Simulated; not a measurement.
# Binding across the interface in twisted fluorographene bilayer, 52.66° (488 atoms)

Aim: the interaction energy between the two parts of twisted fluorographene bilayer, 52.66° (488 atoms) and its distance dependence.

Main program and level: unnamed code; Kohn-Sham DFT, PBE+D3(BJ), PAW (set soft_2), plane waves.

## 1. Starting point

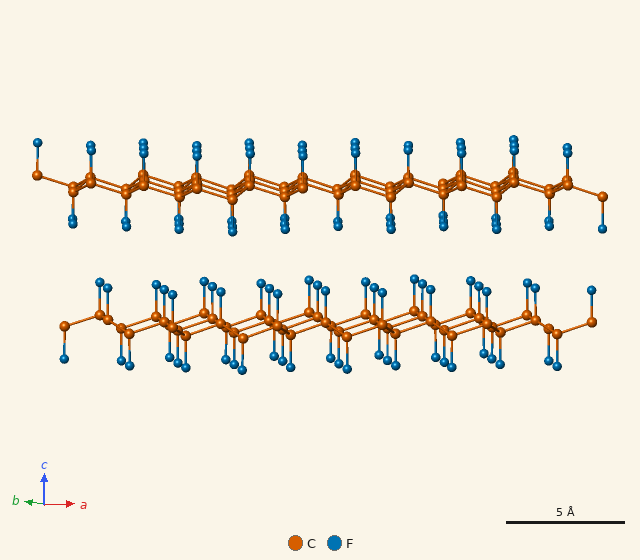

Start, viewed in part; carbon orange, fluorine blue. Drawn is a slice 8 Å thick, seen along the normal of the ac plane.

The cell holds 488 atoms: 244 C and 244 F. Cell: a = 20.307 Å, b = 20.307 Å, c = 25.140 Å, α = 90.0°, β = 90.0°, γ = 120.0°. It derives from CF (fluorographene). Fluorographene (a = 2.6 Å) under fluorographene (a = 2.6 Å), bilayer, commensurate cell of 61 unit cells a layer, twist 52.66 deg; facing planes 2.66 Å apart; 16 Å of vacuum; layers as built, displaced by a Gaussian of 0.01 Å. Regions: layer 1, 244 atoms (122 C and 122 F); layer 2, 244 atoms (122 C and 122 F). Vacuum lies along c.

## 2. Single point at the start

A single point comes first, to see the forces before anything moves.

input.yaml

```yaml
crystal:
  lattice:
    - [20.3066, 0.0, 0.0]
    - [-10.1533, 17.58603, 0.0]
    - [0.0, 0.0, 25.14]
  atoms:
    - { symbol: C, position: [0.08711, 0.86379, 0.39234] }
    - { symbol: C, position: [0.09279, 0.79183, 0.37184] }
    - { symbol: F, position: [0.08785, 0.86397, 0.44673] }
    - { symbol: F, position: [0.09283, 0.79178, 0.31784] }
    - { symbol: C, position: [0.15321, 0.01089, 0.39215] }
    - { symbol: C, position: [0.15785, 0.93959, 0.37275] }
    - { symbol: F, position: [0.15222, 0.01065, 0.44744] }
    - { symbol: F, position: [0.15836, 0.93876, 0.31884] }
    - { symbol: C, position: [0.10405, 0.64963, 0.3919] }
    - { symbol: C, position: [0.10981, 0.57994, 0.37323] }
    - { symbol: F, position: [0.10418, 0.65018, 0.44746] }
    - { symbol: F, position: [0.10951, 0.57887, 0.31834] }
    - { symbol: C, position: [0.17, 0.79879, 0.39209] }
    - { symbol: C, position: [0.17426, 0.72653, 0.37285] }
    - { symbol: F, position: [0.16878, 0.79773, 0.44671] }
    - { symbol: F, position: [0.17493, 0.72735, 0.31809] }
    - { symbol: C, position: [0.23511, 0.94558, 0.39268] }
    - { symbol: C, position: [0.23984, 0.87436, 0.37309] }
    - { symbol: F, position: [0.23555, 0.94568, 0.44724] }
    - { symbol: F, position: [0.2406, 0.87405, 0.31862] }
    - { symbol: C, position: [0.12003, 0.43699, 0.39233] }
    - { symbol: C, position: [0.12524, 0.36559, 0.37301] }
    - { symbol: F, position: [0.12009, 0.4374, 0.44737] }
    - { symbol: F, position: [0.12564, 0.36603, 0.31899] }
    - { symbol: C, position: [0.18568, 0.58454, 0.39243] }
    - { symbol: C, position: [0.19078, 0.51325, 0.3732] }
    - { symbol: F, position: [0.18592, 0.58419, 0.44704] }
    - { symbol: F, position: [0.19138, 0.51306, 0.3179] }
    - { symbol: C, position: [0.25238, 0.7324, 0.39231] }
    - { symbol: C, position: [0.25719, 0.66175, 0.3729] }
    - { symbol: F, position: [0.2511, 0.7326, 0.44743] }
    - { symbol: F, position: [0.25641, 0.66026, 0.31839] }
    [... 450 atom lines left out ...]
    - { symbol: F, position: [0.54215, 0.27416, 0.68155] }
    - { symbol: F, position: [0.54837, 0.35097, 0.55286] }
    - { symbol: C, position: [0.55942, 0.50387, 0.6265] }
    - { symbol: C, position: [0.56415, 0.58038, 0.60751] }
    - { symbol: F, position: [0.55877, 0.50461, 0.68188] }
    - { symbol: F, position: [0.56511, 0.58054, 0.55264] }
kpoints:
  mp_grid: { grid: [3, 3, 1] }
hamiltonian:
  xc: pbe
  dispersion: d3bj
scf:
  occupations: { method: fixed }
output:
  forces: true
```

The run is started by

```
$ dft run input.yaml --threads 32 --pin off --max-ram 143360MiB --backend cuda --events-out ev --progress --plain --runs-dir out
```

Numbers of over 12 decimals in the logs are rounded to 6 here.

The program printed:

```text
[...]
Pseudopotentials: kind: paw
Pseudopotential: C, paw, valence charge 4, recommended cutoff 420 eV (normal), C.paw
Pseudopotential: F, paw, valence charge 7, recommended cutoff 420 eV (normal), F.paw
[... 5 lines on functional and potentials left out ...]
GPU FFT provider: cuFFT
GPU libraries: cuBLAS 13.8.1, cuFFT 12.4.0, cuSOLVER 12.3.2
GPU matrix products: emulated (plane waves: as basis.precision tells), large ones in fixed point in workspaces of 1.00 GiB
Crystal: 488 atoms, lattice volume = 8977.808 Å³
Basis set: ecut = 420 eV, 175279 PW (Γ), exchange–correlation on 288×288×360 points (8 copies of the dense FFT grid, shifted against one another)
Bands: 1830, of which v1, the nominal top of the filled ones, is band 1342 counted from 1 (1341 counted from 0)
Symmetry: 1 space group operations
Space group: P1 (ITA 1), of the structure as read, at distance tolerance 2.1e-4 Å
k-points: 5 of 9 (time reversal used)
[... 5 lines on functional and potentials left out ...]
Initial density: superposition of atomic densities (neutral atoms: chi_scale 0, normalization atom), corrected by the library's trained network
Initial wavefunctions: pseudopotential atomic-orbital guess
GPU buffer pool allocated for 3732480 grid points (all kernels)
GPU transforms: local potential and band sums: pruned to the plane-wave sphere, on 135×135×180
GPU projectors: on the FFT box's points about the atoms, with room for 2624464 of them (8 bands a pass); a geometry past the room, sums that fail their trial, or a want of GPU memory keeps the tables, and a block in half precision can take them where they are the faster
[...]
SCF iter   1: F=—  HF=-258227.464962 eV  |F-HF|=—  |Δ(HF+E_count)|=         —  Δρ=6.42e-3  dr2=1.63e0  ethr=1.77e-3  ⟨swp⟩=6.0  Hψ=34177  notcnv=0  defer=2426
preconditioner: auto → Resta (q_TF=auto, 2.231 Å⁻¹)  ε∞=2.2  [insulator: Δε(μ)=3.076 eV  Ē_g=18.197 eV  n_scr=1702 (ndim 8)  ℏωp=20.3 eV  f_vac=0.550  ε∞_Penn≈2.2  vacuum switching on, ρ_ref=2.4e-2 e/Å³]
SCF iter   2: F=—  HF=-258227.187122 eV  |F-HF|=—  |Δ(HF+E_count)|=   2.78e-1  Δρ=2.83e-3  dr2=3.61e-1  ethr=6.07e-5  ⟨swp⟩=2.0  Hψ=14487  notcnv=0  defer=2429
SCF iter   3: F=—  HF=-258227.215590 eV  |F-HF|=—  |Δ(HF+E_count)|=   2.85e-2  Δρ=1.26e-3  dr2=1.45e-1  ethr=1.35e-5  ⟨swp⟩=3.0  Hψ=13467  notcnv=0  defer=2190
automatic band count: iteration 3 solves 1782 bands in place of 1830: the levels show a gap, and the empty bands left out lie too high to hold charge; the band table lists the bands solved (type scf.n_extra_bands for more)
SCF iter   4: F=—  HF=-258227.200282 eV  |F-HF|=—  |Δ(HF+E_count)|=   1.53e-2  Δρ=2.81e-4  dr2=4.30e-3  ethr=5.39e-6  ⟨swp⟩=3.0  Hψ=12256  notcnv=0  defer=2190
SCF iter   5: F=—  HF=-258227.191125 eV  |F-HF|=—  |Δ(HF+E_count)|=   9.16e-3  Δρ=1.57e-4  dr2=1.49e-3  ethr=1.60e-7  ⟨swp⟩=2.0  Hψ=13462  notcnv=0  defer=2190
[...]
SCF iter   9: F=—  HF=-258227.202728 eV  |F-HF|=—  |Δ(HF+E_count)|=   1.36e-7  Δρ=1.46e-6  dr2=1.09e-7  ethr=6.77e-11  ⟨swp⟩=2.0  Hψ=13426  notcnv=0  defer=2168
SCF iter  10: F=-258227.202728 eV  HF=-258227.202728 eV  |F-HF|=2.29e-8  |Δ(HF+E_count)|=   5.59e-8  Δρ=5.24e-7  dr2=1.27e-8  ethr=3.73e-12  ⟨swp⟩=4.0  Hψ=21319  notcnv=0
SCF 1 converged in 10 iterations: F = -258227.202728 eV  dr2 = 1.27e-8
[...]
SCF converged after 10 iterations
Free energy (F): -258227.202728 eV
Harris-Foulkes:  -258227.202728 eV  (|F-HF|=2.29e-8)
Internal energy: -258227.202728 eV  (E = F + TS)
E sigma→0 (E₀):  -258227.202728 eV
Fermi energy:    -1.915316 eV
--- Per-component energies (eV) ---
[...]
Σ components = -258227.202728   (vs F -258227.202728, Δ=0.00e0)
--- Forces (eV/Å), atoms counted from 1 ---
[... 488 lines of forces left out ...]
  max |Σ_I F_I| component: 5.91e-4 eV/Å
```

Wall time 30 s (1 × NVIDIA GB200 with 32 threads of Arm Neoverse V2, shared host); peak memory 3.4 GiB.

The program notes that it cut back its plan to fit the GPU's memory.

The r.m.s. force at the start is 0.37 eV/Å.

## 3. Relaxation

With the cell held, the atoms are moved downhill towards a nearby minimum.

input.yaml

```yaml
crystal:
  lattice:
    - [20.3066, 0.0, 0.0]
    - [-10.1533, 17.58603, 0.0]
    - [0.0, 0.0, 25.14]
  atoms:
    [... the 488 atom lines of step 2 ...]
kpoints:
  mp_grid: { grid: [3, 3, 1] }
hamiltonian:
  xc: pbe
  dispersion: d3bj
scf:
  occupations: { method: fixed }
output:
  forces: true
relax:
  f_tol: 0.05
  max_steps: 120
```

The program printed:

```text
[...]
Crystal: 488 atoms, lattice volume = 8977.808 Å³
Basis set: ecut = 420 eV, 175279 PW (Γ), exchange–correlation on 288×288×360 points (8 copies of the dense FFT grid, shifted against one another)
Bands: 1830, of which v1, the nominal top of the filled ones, is band 1342 counted from 1 (1341 counted from 0)
Symmetry: 1 space group operations
[...]
k-points: 5 of 9 (time reversal used)
[...]
SCF iter   1: F=—  HF=-258227.464951 eV  |F-HF|=—  |Δ(HF+E_count)|=         —  Δρ=6.42e-3  dr2=1.63e0  ethr=1.77e-3  ⟨swp⟩=6.0  Hψ=34177  notcnv=0  defer=2426
[...]
SCF iter   4: F=—  HF=-258227.200310 eV  |F-HF|=—  |Δ(HF+E_count)|=   1.53e-2  Δρ=2.81e-4  dr2=4.30e-3  ethr=5.39e-6  ⟨swp⟩=3.0  Hψ=12256  notcnv=0  defer=2190
[...]
SCF iter   7: F=-258227.202726 eV  HF=-258227.202712 eV  |F-HF|=1.47e-5  |Δ(HF+E_count)|=   6.93e-5  Δρ=1.04e-5  dr2=4.36e-6  ethr=1.14e-9  ⟨swp⟩=3.0  Hψ=21123  notcnv=0
SCF 1 converged in 7 iterations: F = -258227.202726 eV  dr2 = 4.36e-6
[...]
relax step   1: F+E_penalty+E_count = -258227.20272643 eV  Δ(F+E_penalty+E_count) = +0.000e0 eV  max|allowed force component| = 1.576e0 eV/Å  Δτ_max = 0.0000 Å  (7 SCF iters, dr2 threshold 6.25e-5 eV, accepted)
[...]
relax step   2: F+E_penalty+E_count = -258228.79597016 eV  Δ(F+E_penalty+E_count) = -1.593e0 eV  max|allowed force component| = 9.536e-1 eV/Å  Δτ_max = 0.0641 Å  (7 SCF iters, dr2 threshold 1.00e-4 eV, accepted)
[...]
relax step   3: F+E_penalty+E_count = -258229.29666135 eV  Δ(F+E_penalty+E_count) = -5.007e-1 eV  max|allowed force component| = 8.379e-3 eV/Å  Δτ_max = 0.0304 Å  (6 SCF iters, dr2 threshold 5.68e-5 eV, accepted)
[...]
relax step   4: F+E_penalty+E_count = -258229.29666734 eV  Δ(F+E_penalty+E_count) = -5.988e-6 eV  max|allowed force component| = 8.225e-3 eV/Å  Δτ_max = 0.0000 Å  (5 SCF iters, accepted)
SCF converged after 5 iterations
Free energy (F): -258229.296667 eV
[...]
Internal energy: -258229.296667 eV  (E = F + TS)
E sigma→0 (E₀):  -258229.296667 eV
Fermi energy:    -1.917924 eV
[...]
Σ components = -258229.296667   (vs F -258229.296667, Δ=0.00e0)
--- Forces (eV/Å), atoms counted from 1 ---
[... 488 lines of forces left out ...]
  max |Σ_I F_I| component: 4.76e-5 eV/Å
--- Relaxed structure (4 steps of the walk, 4 accepted, 0 SCFs on fresh bases) ---
  F+E_penalty+E_count = -258229.29666734 eV   max|allowed force component| = 8.225e-3 eV/Å
  atoms:
[... 488 atom lines left out ...]
```

Run time: 85 s. Hardware: 1 × NVIDIA GB200 with 32 threads; peak memory 3.5 GiB; 3.2 min of CPU time.

The relaxation converged after 4 steps, 2.09 eV below its start, with a largest force component of 0.0082 eV/Å.

## 4. Single point at the relaxed geometry

One more single point at the end of the walk gives the fuller output and checks the residual forces.

input.yaml

```yaml
crystal:
  lattice:
    - [20.3066, 0.0, 0.0]
    - [-10.1533, 17.58603, 0.0]
    - [0.0, 0.0, 25.14]
  atoms:
    - { symbol: C, position: [0.08737, 0.8633, 0.391] }
    - { symbol: C, position: [0.0928, 0.79226, 0.3714] }
    - { symbol: F, position: [0.08744, 0.86332, 0.44554] }
    - { symbol: F, position: [0.09274, 0.79224, 0.31685] }
    - { symbol: C, position: [0.15295, 0.01085, 0.39091] }
    - { symbol: C, position: [0.15837, 0.93978, 0.37134] }
    [... 476 atom lines left out ...]
    - { symbol: F, position: [0.54259, 0.27462, 0.6838] }
    - { symbol: F, position: [0.54834, 0.35087, 0.55497] }
    - { symbol: C, position: [0.5591, 0.504, 0.62874] }
    - { symbol: C, position: [0.56457, 0.58048, 0.60908] }
    - { symbol: F, position: [0.55905, 0.50407, 0.68329] }
    - { symbol: F, position: [0.56462, 0.58046, 0.55455] }
kpoints:
  mp_grid: { grid: [3, 3, 1] }
hamiltonian:
  xc: pbe
  dispersion: d3bj
scf:
  occupations: { method: fixed }
output:
  forces: true
  populations: true
  dos:
    method: { smearing: { sigma: 0.15 } }
    de: 0.1
    projected: { site_lists: { C: [C], F: [F] } }
  eigenvalues: true
  write_density: true
  write_potential: true
  volumetric_format: npy
```

The program printed:

```text
[...]
GPU FFT provider: cuFFT
GPU libraries: cuBLAS 13.8.1, cuFFT 12.4.0, cuSOLVER 12.3.2
[...]
Crystal: 488 atoms, lattice volume = 8977.808 Å³
Basis set: ecut = 420 eV, 175279 PW (Γ), exchange–correlation on 288×288×360 points (8 copies of the dense FFT grid, shifted against one another)
Bands: 1830, of which v1, the nominal top of the filled ones, is band 1342 counted from 1 (1341 counted from 0)
Symmetry: 1 space group operations
[...]
k-points: 5 of 9 (time reversal used)
[...]
GPU buffer pool allocated for 3732480 grid points (all kernels)
[...]
SCF iter   1: F=—  HF=-258229.495020 eV  |F-HF|=—  |Δ(HF+E_count)|=         —  Δρ=6.20e-3  dr2=1.41e0  ethr=1.77e-3  ⟨swp⟩=6.6  Hψ=38120  notcnv=0  defer=2426
[...]
SCF iter  10: F=-258229.296579 eV  HF=-258229.296579 eV  |F-HF|=3.43e-8  |Δ(HF+E_count)|=   1.34e-7  Δρ=4.79e-7  dr2=1.12e-8  ethr=3.73e-12  ⟨swp⟩=30.6  Hψ=94116  notcnv=0
SCF 1 converged in 10 iterations: F = -258229.296579 eV  dr2 = 1.12e-8
[...]
WARN: The output density's exchange-correlation potential varies sharply where the density is thin. Do not read a vacuum level from v_tot or v_xc, or from such a field of the output density. On a cell that repeats whose density bears no net charge and no dipole along the vacuum's axis use v_es (v_loc + v_h of the components); [...]
SCF converged after 10 iterations
Free energy (F): -258229.296579 eV
[...]
Internal energy: -258229.296579 eV  (E = F + TS)
E sigma→0 (E₀):  -258229.296579 eV
Fermi energy:    -1.917916 eV
[...]
--- Forces (eV/Å), atoms counted from 1 ---
[... 488 lines of forces left out ...]
  max |Σ_I F_I| component: 3.14e-5 eV/Å
--- Band table (eV; the first three rows and the last of 5) ---
--- Löwdin populations: 488 sites ---
  site symbol       q [e]
[... 488 lines, one an atom, left out ...]
  spilling = 0.006775 (of n_electrons = 2684.000000)
```

The job ended after 77 s (1 × NVIDIA GB200 with 32 threads; peak memory 13 GiB; 3.3 min of CPU time).

The program notes that it cut back its work space to fit the memory limit and the exchange-correlation potential is rough where the density is thin.

Read from the output:

* free energy: -258229.2966 eV
* free energy per atom: -529.1584 eV/atom
* SCF cycles: 10
* r.m.s. force component: 0.00334 eV/Å
* longest force: 0.01419 eV/Å
* Fermi energy: -1.918 eV
* gap (highest filled to lowest empty level): 3.097 eV
* potential in mid-vacuum, over the Fermi level: 7.696 eV
* potential 4.5 Å over the upper face: 7.697 eV
* potential 4.5 Å under the lower face: 7.696 eV
* spilling of the projection: 0.006775

Löwdin charges by element (they lack the spilled electrons, 0.037 e an atom on average):

| element | coordination | atoms | mean charge (e) | spread | least | most |
| --- | --- | --- | --- | --- | --- | --- |
| C | all | 244 | 0.291 | 5.0e-4 | 0.29 | 0.291 |
| F | all | 244 | -0.216 | 4.0e-4 | -0.217 | -0.215 |

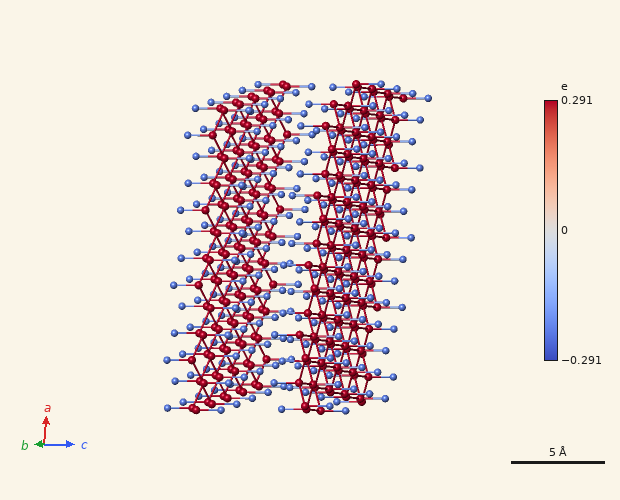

Atoms coloured by Löwdin charge. Some periodic images of atoms are drawn too.

By region:

| region | atoms | mean length of the force (eV/Å) |
| --- | --- | --- |
| layer 1 | 244 | 0.005 |
| layer 2 | 244 | 0.005 |

States in the cell by windows of 1 eV, zero at the Fermi level; some projections on atomic orbitals stand beside the total:

| from (eV) | to (eV) | total | F p | C p |
| --- | --- | --- | --- | --- |
| -10 | -9 | 63.8 | 24.4 | 24.7 |
| -9 | -8 | 138.6 | 72.1 | 43.6 |
| -8 | -7 | 242.5 | 131.5 | 90.6 |
| -7 | -6 | 274.6 | 158.2 | 106.0 |
| -6 | -5 | 106.5 | 50.1 | 53.7 |
| -5 | -4 | 245.2 | 202.9 | 32.4 |
| -4 | -3 | 422.1 | 384.4 | 23.3 |
| -3 | -2 | 120.7 | 94.3 | 20.8 |
| -2 | -1 | 153.8 | 103.0 | 47.2 |
| -1 | 0 | 67.5 | 34.6 | 31.9 |
| 0 | 1 | 2.2 | 0.9 | 1.2 |
| 1 | 2 | 0.0 | 0.0 | 0.0 |
| 2 | 3 | 0.1 | 0.0 | 0.0 |
| 3 | 4 | 15.0 | 3.3 | 9.5 |
| 4 | 5 | 40.1 | 9.2 | 25.7 |

With fixed occupations the program's Fermi level is the highest filled level; weight inside the gap is the broadening of levels at its edges.

Between -26 and -10 eV lie 846 more states.

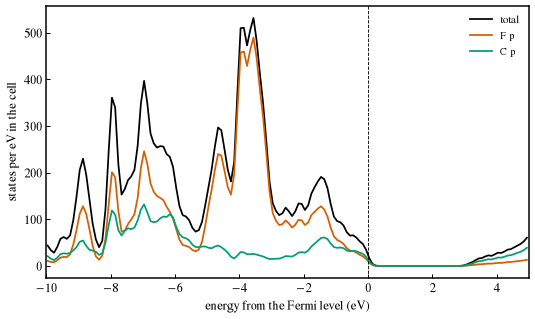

Total and projected density of states, with the broadening of the input.

Not all projections were asked for or kept, so they needn't add up to the total.

The levels nearest the highest filled one (over half full), pooled over k-points and spins:

| level less the highest filled one (eV) | occupation |
| --- | --- |
| -0.0471 | 2 |
| -0.0471 | 2 |
| -6.0e-4 | 2 |
| -5.0e-4 | 2 |
| -2.0e-4 | 2 |
| 0 | 2 |
| 3.10 | 0 |
| 3.21 | 0 |
| 3.21 | 0 |
| 3.21 | 0 |
| 3.36 | 0 |
| 3.40 | 0 |

Planar average of the electrostatic potential energy along the normal, with the Fermi level as zero, after a running mean with a triangular window 4 Å wide at its base:

| height (Å) | potential energy (eV) |
| --- | --- |
| 0.0 | 7.70 |
| 1.0 | 7.70 |
| 2.0 | 7.70 |
| 2.9 | 7.70 |
| 4.1 | 7.70 |
| 5.0 | 7.69 |
| 6.0 | 7.13 |
| 7.0 | 4.39 |
| 8.0 | -1.60 |
| 8.9 | -7.51 |
| 10.1 | -8.24 |
| 11.0 | -2.73 |
| 12.0 | 3.07 |
| 13.0 | 3.44 |
| 14.0 | -1.76 |
| 14.9 | -7.61 |
| 16.1 | -8.16 |
| 17.0 | -2.58 |
| 18.0 | 3.77 |
| 19.0 | 6.88 |
| 20.0 | 7.68 |
| 20.9 | 7.70 |
| 22.1 | 7.70 |
| 23.0 | 7.70 |
| 24.0 | 7.70 |
| 25.0 | 7.70 |

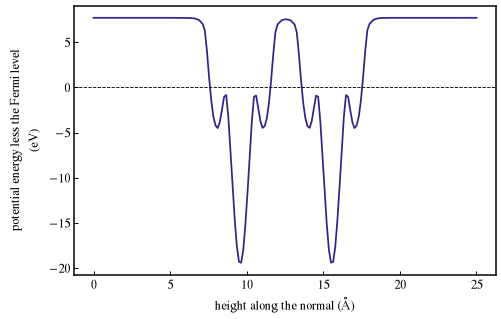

Planar average of the electrostatic potential energy; the dashed line is the Fermi level.

Filled and empty levels are parted by 3.10 eV (on the run's k-points); a semilocal functional tends to put such gaps too low. Mean Löwdin charges: C +0.29, F -0.22 e (they miss 0.68 % of the electrons, so they add up to more than the cell's charge). Charges this small depend on the projection, at times even in sign. The potential stands 7.70 eV above the highest filled level over the upper face and 7.70 eV under the lower one, a reading of the ionisation potential at this level.

## 5. The lower part alone

The lower part (layer 1) is solved alone, atoms held, in the same cell.

input.yaml

```yaml
crystal:
  lattice:
    - [20.3066, 0.0, 0.0]
    - [-10.1533, 17.58603, 0.0]
    - [0.0, 0.0, 25.14]
  atoms:
    - { symbol: C, position: [0.08737, 0.8633, 0.391] }
    - { symbol: C, position: [0.0928, 0.79226, 0.3714] }
    - { symbol: F, position: [0.08744, 0.86332, 0.44554] }
    - { symbol: F, position: [0.09274, 0.79224, 0.31685] }
    - { symbol: C, position: [0.15295, 0.01085, 0.39091] }
    - { symbol: C, position: [0.15837, 0.93978, 0.37134] }
    [... 232 atom lines left out ...]
    - { symbol: F, position: [0.98888, 0.14212, 0.44529] }
    - { symbol: F, position: [0.9946, 0.071, 0.31672] }
    - { symbol: C, position: [0.05457, 0.28963, 0.39082] }
    - { symbol: C, position: [0.06009, 0.2186, 0.37127] }
    - { symbol: F, position: [0.05441, 0.28964, 0.44536] }
    - { symbol: F, position: [0.06021, 0.21866, 0.31673] }
kpoints:
  mp_grid: { grid: [3, 3, 1] }
hamiltonian:
  xc: pbe
  dispersion: d3bj
scf:
  occupations: { method: fermi_dirac, width: 0.05 }
output:
  forces: true
  eigenvalues: true
  write_density: true
  write_potential: true
  volumetric_format: npy
```

The program printed:

```text
[...]
GPU FFT provider: cuFFT
GPU libraries: cuBLAS 13.8.1, cuFFT 12.4.0, cuSOLVER 12.3.2
[...]
Crystal: 244 atoms, lattice volume = 8977.808 Å³
Basis set: ecut = 420 eV, 175279 PW (Γ), exchange–correlation on 288×288×360 points (8 copies of the dense FFT grid, shifted against one another)
Bands: 915, of which v1, the nominal top of the filled ones, is band 671 counted from 1 (670 counted from 0)
Symmetry: 1 space group operations
[...]
k-points: 5 of 9 (time reversal used)
[...]
GPU buffer pool allocated for 3732480 grid points (all kernels)
[...]
SCF iter   1: F=—  HF=-129113.333222 eV  |F-HF|=—  |Δ(HF+E_count)|=         —  Δρ=4.22e-3  dr2=6.12e-1  ethr=1.77e-3  ⟨swp⟩=7.0  Hψ=19665  notcnv=0  defer=1071
[...]
SCF iter   7: F=—  HF=-129113.220624 eV  |F-HF|=—  |Δ(HF+E_count)|=   2.10e-6  Δρ=4.38e-6  dr2=6.79e-7  ethr=1.53e-9  ⟨swp⟩=2.0  Hψ=5620  notcnv=0  defer=1108
SCF iter   8: F=-129113.220628 eV  HF=-129113.220628 eV  |F-HF|=2.00e-7  |Δ(HF+E_count)|=   4.68e-6  Δρ=1.52e-6  dr2=8.85e-8  ethr=7.45e-12  ⟨swp⟩=32.2  Hψ=57275  notcnv=0
SCF 1 converged in 8 iterations: F = -129113.220628 eV  dr2 = 8.85e-8
[...]
SCF converged after 8 iterations
Free energy (F): -129113.220628 eV
[...]
Internal energy: -129113.220628 eV  (E = F + TS)
E sigma→0 (E₀):  -129113.220628 eV
Fermi energy:    -3.174167 eV
[...]
Σ components = -129113.220628   (vs F -129113.220628, Δ=0.00e0)
--- Forces (eV/Å), atoms counted from 1 ---
[... 244 lines of forces left out ...]
  max |Σ_I F_I| component: 3.80e-4 eV/Å
--- Band table (eV; the first three rows and the last of 5) ---
```

Elapsed: 26 s, on 1 × NVIDIA GB200 with 32 threads; peak memory 3.4 GiB; 99 s of CPU time.

(Continued in part 2 of 2.)

[Logs are printed without paths, hosts, clocks, repeated set-up lines and the standing remarks that a program may print on its own settings, such as how far it seeks lower states.]

[Hosts, paths, dates, database ids (printed as entryN), source tags and the programs' standing remarks are cut or masked in the printed files.]
